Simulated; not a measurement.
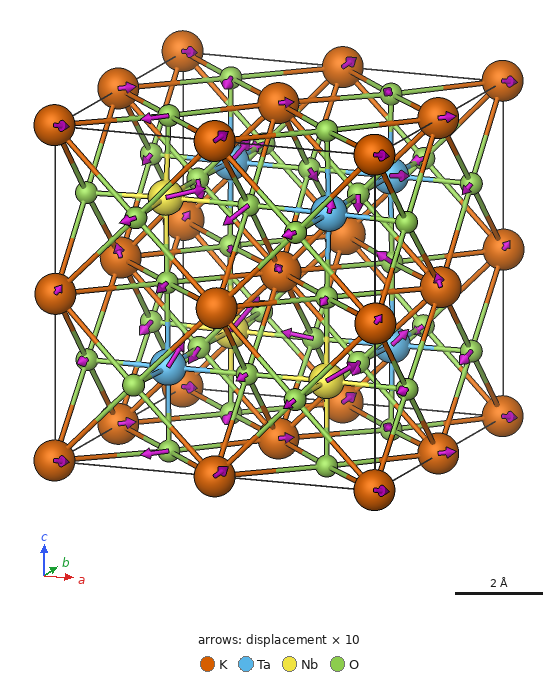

This is a relaxation of a crystal of K₈Ta₅Nb₃O₂₄ (a generated structure, set up in P1). The starting structure is drawn; purple arrows show the displacements, magnified 10 times.

Style: ball-and-stick. Shown: the cell of the calculation, slightly off an axis.

These are results of DFT, PBEsol, PAW, plane waves, not measurements. Settings: plane-wave cutoff 420 eV; k-point mesh 1 × 1 × 1; mesh shifted by (0.25, 0.25, 0.25); no spin polarisation; cell relaxed at fixed shape; force threshold 0.03 eV/Å; at most 80 steps.

### What happened in the run?

After 8 geometry steps the energy has fallen by 11.1 meV per atom. Largest force component: 1.9 eV/Å at the start, 0.017 eV/Å at the end. The pressure goes from 0.29 to 0.05 GPa. The atom that moves furthest relative to the cell is a Nb atom (0.12 Å along [1 3 2]). By element the largest moves are Nb 0.12 Å, Ta 0.08 Å, O 0.08 Å, K 0.05 Å. The volume changes by +0.4 %, with a = b = c 7.972 → 7.982 Å (+0.1 %). Among the contacts that change: Nb–O 2.063 → 1.928 Å, O–Ta 1.946 → 2.065 Å, K–Nb 3.514 → 3.402 Å, K–O 2.767 → 2.876 Å. Bond angles that change, for instance: O–Nb–O 93.2° → 86.1°, O–Nb–O 87.7° → 94.1°, O–Nb–O 91.8° → 86.1°. The space group (tolerance 0.01 Å) goes from P1 (No. 1) to R3m (No. 160).

Time and hardware: the run behind this (40 atoms in its input) took 8.7 s on one NVIDIA GB300 GPU, with 8 threads of Arm Neoverse V2. Command: `dft run in.yaml --threads 8 --pin off --max-ram 118750MiB --runs-dir r --events-out ev --progress --plain --backend cuda --devices 0,`. The host was shared with other jobs. The program was a development build.
